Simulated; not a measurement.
Geometry relaxation of CAlClFN

CAlClFN, computed with wB97X-V/def2-SVP, RKS.

Figures and captions count atoms from 1; the log counts them from 0 in places.

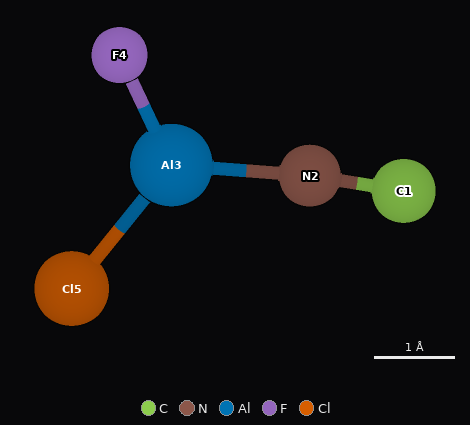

Figure 1. The starting structure (ball-and-stick view, seen at a tilt; atoms are numbered from 1 in the order of the input). Sticks mark near contacts. Bond lengths as drawn: Al–Cl 2.06 Å, Al–F 1.63 Å, Al–N 1.74 Å and C–N 1.20 Å.

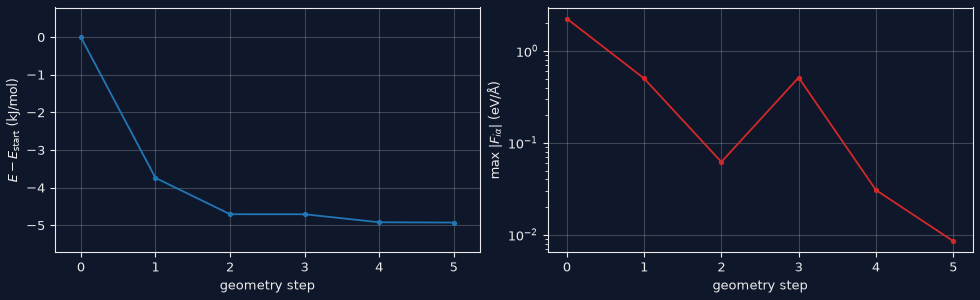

Figure 2. Progress of the relaxation, step by step (the first geometry is step 0 here and step 1 in the log).

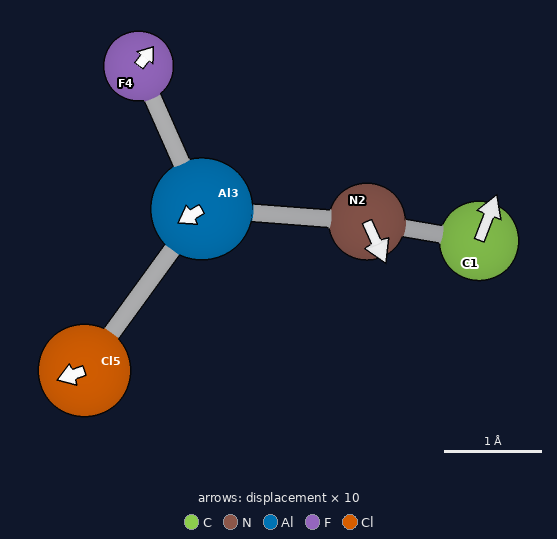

Figure 3. The starting structure with the displacements as white arrows, magnified 10 times (ball-and-stick view, seen at a tilt). The two geometries are laid on each other by the best rigid fit. After 5 geometry steps the energy has fallen by 4.93 kJ/mol. The largest force component goes from 2.3 to 0.0085 eV/Å. The atom that moves furthest after the best rigid fit is C1 (0.053 Å). By element the largest moves are C 0.053 Å, N 0.049 Å, Cl 0.031 Å, Al 0.030 Å, F 0.026 Å. Among the contacts that change: N2–Al3 1.741 → 1.791 Å, Al3–F4 1.632 → 1.648 Å, C1–N2 1.197 → 1.182 Å. Among the angles that change: C1–N2–Al3 174.7° → 180.0°. (Atoms are counted from 1 in the order of the input.)

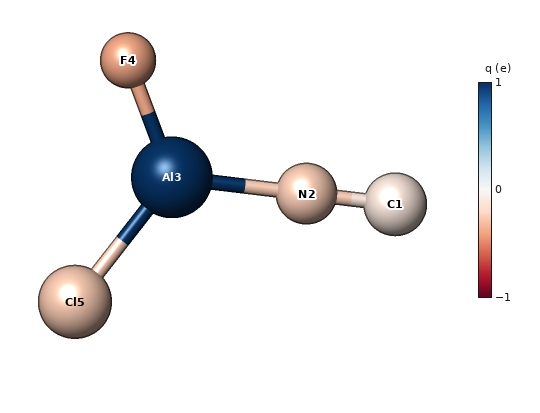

Figure 4. Mulliken charges, as the colour of each atom (ball-and-stick view, seen on its broad side; atoms are numbered from 1 in the order of the input). By element: C −0.11, N −0.24, Al +0.98, F −0.38 and Cl −0.25 e.

The input and output of the run follow.

### The input
```yaml
crystal:
  periodic: [false, false, false]
  atoms:
    - {symbol: C, position_ang: [-1.034500, -0.244700, 1.421600]}
    - {symbol: "N", position_ang: [-0.321400, -0.196300, 0.461800]}
    - {symbol: Al, position_ang: [0.694800, 0.033100, -0.933400]}
    - {symbol: F, position_ang: [1.379200, -1.268200, -1.642400]}
    - {symbol: Cl, position_ang: [1.050000, 1.913400, -1.707800]}
basis:
  gaussian:
    orbitals: def2-SVP
hamiltonian:
  xc: {name: wB97X-V}
relax: {}
```

Launch command:
```bash
dft run molecule.yaml --threads 1 --pin off --max-ram 3480MiB --events-out events.jsonl --progress --plain --runs-dir runs
```

### Log
```
The last accepted step is kept in runs//last_step.txt (removed where the run ends without a failure and the disk answers)
Functional definition: wB97X-V
  name "wB97X-V"
  parameter omega = 0.3/bohr
  parameter cx = 0.167
  parameter cx1 = 0.603
  parameter cx2 = 1.194
  parameter css0 = 0.556
  parameter css1 = -0.257
  parameter cos0 = 1.219
  parameter cos1 = -1.850
  parameter b = 6.0
  parameter c = 0.01
  exchange = spin_sum(e_x_unif_sr(omega)*poly(b97_u_x, 1 - cx, cx1, cx2)) + cx*exact_x_sr(omega) + exact_x_lr(omega)
  correlation = spin_sum(e_c_pw_same_spin*poly(b97_u_same, css0, css1))
      + integral(e_c_pw_opposite_spin*poly(b97_u_opposite, cos0, cos1)) + vv10(b, c)
798 factors; integrals over basis functions are off by at most 2.1e-4 eV
223 factors; integrals over basis functions are off by at most 7.2e-7 eV
mean field evaluation 1: about -24348.5430 eV, gradient 4.4e1 eV
mean field evaluation 2: about -24348.7352 eV, gradient 4.7e1 eV
mean field evaluation 4: about -24352.2430 eV, gradient 1.6e0 eV
mean field evaluation 8: about -24352.2672 eV, gradient 2.5e-2 eV
mean field evaluation 16: about -24352.2672 eV, gradient 5.0e-5 eV
mean field -24352.26722228 eV, -894.9293138593 hartree, gradient 5.0e-5 eV, S^2 0.000000; 0 other end points of the search recorded, 0 dependent functions left out
the calculation of the forces begins
reference -24352.26722056 eV, -894.9293137960 hartree; 26, 26 occupied and 52, 52 virtual orbitals, 798 factors
relax step   1: F+E_penalty+E_count = -24352.26722228 eV  Δ(F+E_penalty+E_count) = +0.000e0 eV  max|allowed force component| = 2.255e0 eV/Å  Δτ_max = 0.0000 Å  (27 SCF iters, accepted)
these checks for a lower state are left out or cut short: starts, cluster_reference, orbital_swaps, neighbouring_geometries, increment
798 factors; integrals over basis functions are off by at most 2.1e-4 eV
223 factors; integrals over basis functions are off by at most 7.3e-7 eV
mean field -24352.30596380 eV, -894.9307375839 hartree, gradient 1.7e-5 eV, S^2 0.000000; 0 other end points of the search recorded, 0 dependent functions left out
the calculation of the forces begins
reference -24352.30596208 eV, -894.9307375206 hartree; 26, 26 occupied and 52, 52 virtual orbitals, 798 factors
relax step   2: F+E_penalty+E_count = -24352.30596380 eV  Δ(F+E_penalty+E_count) = -3.874e-2 eV  max|allowed force component| = 5.033e-1 eV/Å  Δτ_max = 0.0150 Å  (32 SCF iters, accepted)
these checks for a lower state are left out or cut short: starts, cluster_reference, orbital_swaps, neighbouring_geometries, increment
798 factors; integrals over basis functions are off by at most 2.1e-4 eV
223 factors; integrals over basis functions are off by at most 7.6e-7 eV
mean field -24352.31598067 eV, -894.9311056969 hartree, gradient 1.7e-5 eV, S^2 0.000000; 0 other end points of the search recorded, 0 dependent functions left out
the calculation of the forces begins
reference -24352.31597894 eV, -894.9311056336 hartree; 26, 26 occupied and 52, 52 virtual orbitals, 798 factors
relax step   3: F+E_penalty+E_count = -24352.31598067 eV  Δ(F+E_penalty+E_count) = -1.002e-2 eV  max|allowed force component| = 6.210e-2 eV/Å  Δτ_max = 0.0138 Å  (32 SCF iters, accepted)
these checks for a lower state are left out or cut short: starts, cluster_reference, orbital_swaps, neighbouring_geometries, increment
798 factors; integrals over basis functions are off by at most 2.1e-4 eV
223 factors; integrals over basis functions are off by at most 7.6e-7 eV
mean field evaluation 32: about -24352.2980 eV, gradient 2.6e-2 eV
mean field -24352.31598963 eV, -894.9311060262 hartree, gradient 1.9e-5 eV, S^2 0.000000; 0 other end points of the search recorded, 0 dependent functions left out
the calculation of the forces begins
reference -24352.31598790 eV, -894.9311059629 hartree; 26, 26 occupied and 52, 52 virtual orbitals, 798 factors
relax step   4: F+E_penalty+E_count = -24352.31598963 eV  Δ(F+E_penalty+E_count) = -8.960e-6 eV  max|allowed force component| = 5.149e-1 eV/Å  Δτ_max = 0.0255 Å  (33 SCF iters, accepted)
these checks for a lower state are left out or cut short: starts, cluster_reference, orbital_swaps, neighbouring_geometries, increment
798 factors; integrals over basis functions are off by at most 2.2e-4 eV
223 factors; integrals over basis functions are off by at most 7.7e-7 eV
mean field -24352.31819850 eV, -894.9311872009 hartree, gradient 1.7e-5 eV, S^2 0.000000; 0 other end points of the search recorded, 0 dependent functions left out
the calculation of the forces begins
reference -24352.31819678 eV, -894.9311871375 hartree; 26, 26 occupied and 52, 52 virtual orbitals, 798 factors
relax step   5: F+E_penalty+E_count = -24352.31819850 eV  Δ(F+E_penalty+E_count) = -2.209e-3 eV  max|allowed force component| = 3.069e-2 eV/Å  Δτ_max = 0.0268 Å  (32 SCF iters, accepted)
these checks for a lower state are left out or cut short: starts, cluster_reference, orbital_swaps, neighbouring_geometries, increment
798 factors; integrals over basis functions are off by at most 2.2e-4 eV
223 factors; integrals over basis functions are off by at most 7.7e-7 eV
mean field -24352.31827675 eV, -894.9311900763 hartree, gradient 1.3e-5 eV, S^2 0.000000; 0 other end points of the search recorded, 0 dependent functions left out
the calculation of the forces begins
reference -24352.31827502 eV, -894.9311900130 hartree; 26, 26 occupied and 52, 52 virtual orbitals, 798 factors
relax step   6: F+E_penalty+E_count = -24352.31827675 eV  Δ(F+E_penalty+E_count) = -7.825e-5 eV  max|allowed force component| = 8.535e-3 eV/Å  Δτ_max = 0.0052 Å  (27 SCF iters, accepted)
798 factors; integrals over basis functions are off by at most 2.2e-4 eV
223 factors; integrals over basis functions are off by at most 7.7e-7 eV
mean field evaluation 64: about -24352.3183 eV, gradient 7.0e-4 eV
mean field -24352.31827675 eV, -894.9311900763 hartree, gradient 1.3e-5 eV, S^2 0.000000; 1 other end points of the search recorded, 0 dependent functions left out
the calculation of the forces begins
reference -24352.31827502 eV, -894.9311900130 hartree; 26, 26 occupied and 52, 52 virtual orbitals, 798 factors
Total energy: -24352.31827502 eV, -894.9311900130 hartree
Atom 0 at    -1.035274    -0.296477     1.430914 Å, force    -0.000089     0.000128     0.000024 eV/Å
Atom 1 at    -0.342549    -0.157278     0.483430 Å, force     0.000977     0.000922     0.001848 eV/Å
Atom 2 at     0.707170     0.053350    -0.951946 Å, force     0.000130    -0.007452    -0.008535 eV/Å
Atom 3 at     1.374065    -1.291924    -1.632190 Å, force    -0.001605     0.006429     0.004603 eV/Å
Atom 4 at     1.064688     1.929628    -1.730408 Å, force     0.000587    -0.000027     0.002060 eV/Å
Dipole moment:     0.183815     0.121634    -0.262078 e Å
```

### Trajectory as extended XYZ (Å, eV, eV/Å), 6 frames, from step=1 to step=6
```
5
Properties=species:S:1:pos:R:3:forces:R:3 step=1 energy=-24352.26722
C    -1.0345   -0.2447    1.4216    0.9068   0.0060  -1.2110
N    -0.3214   -0.1963    0.4618   -1.6717  -0.1393   2.2553
Al    0.6948    0.0331   -0.9334    0.5466   0.5919  -0.8264
F     1.3792   -1.2682   -1.6424    0.2323  -0.5014  -0.2303
Cl    1.0500    1.9134   -1.7078   -0.0139   0.0428   0.0124
5
Properties=species:S:1:pos:R:3:forces:R:3 step=2 energy=-24352.30596
C    -1.0344   -0.2455    1.4220    0.0020  -0.0539   0.0065
N    -0.3306   -0.1937    0.4734   -0.3777  -0.0023   0.5033
Al    0.7000    0.0344   -0.9416    0.2842   0.3363  -0.4295
F     1.3839   -1.2790   -1.6465    0.1081  -0.2564  -0.1051
Cl    1.0491    1.9212   -1.7075   -0.0166  -0.0236   0.0248
5
Properties=species:S:1:pos:R:3:forces:R:3 step=3 energy=-24352.31598
C    -1.0412   -0.2501    1.4308    0.0001  -0.0471   0.0078
N    -0.3377   -0.1898    0.4829   -0.0102   0.0621   0.0072
Al    0.7089    0.0387   -0.9512    0.0033   0.0318  -0.0219
F     1.3880   -1.2882   -1.6519    0.0084  -0.0392  -0.0004
Cl    1.0501    1.9267   -1.7107   -0.0016  -0.0077   0.0072
5
Properties=species:S:1:pos:R:3:forces:R:3 step=4 energy=-24352.31599
C    -1.0356   -0.2748    1.4275   -0.3762  -0.0763   0.5149
N    -0.3410   -0.1692    0.4840    0.3526   0.0663  -0.4808
Al    0.7065    0.0449   -0.9505    0.0251   0.0164  -0.0403
F     1.3815   -1.2896   -1.6422   -0.0038  -0.0212   0.0102
Cl    1.0567    1.9261   -1.7190    0.0023   0.0147  -0.0041
5
Properties=species:S:1:pos:R:3:forces:R:3 step=5 energy=-24352.31820
C    -1.0342   -0.3014    1.4309    0.0227   0.0077  -0.0307
N    -0.3423   -0.1562    0.4833   -0.0260   0.0014   0.0295
Al    0.7055    0.0554   -0.9535   -0.0019   0.0274   0.0094
F     1.3717   -1.2922   -1.6276    0.0122  -0.0139  -0.0179
Cl    1.0674    1.9316   -1.7332   -0.0070  -0.0226   0.0098
5
Properties=species:S:1:pos:R:3:forces:R:3 step=6 energy=-24352.31828
C    -1.0353   -0.2965    1.4309   -0.0001   0.0001   0.0000
N    -0.3425   -0.1573    0.4834    0.0010   0.0009   0.0018
Al    0.7072    0.0534   -0.9519    0.0001  -0.0075  -0.0085
F     1.3741   -1.2919   -1.6322   -0.0016   0.0064   0.0046
Cl    1.0647    1.9296   -1.7304    0.0006   0.0000   0.0021
```

### Results in brief

- outcome: converged
- total energy: −894.931190 hartree
- basis functions: 78
- largest force: 0.011 eV/Å
- SCF solution under orbital rotations: stable
- dipole moment: 1.64 D
- hardware: 1 thread of Arm Neoverse V1, 24 GiB of memory available, shared host
- wall time: 66 s
- peak memory: 0.22 GiB
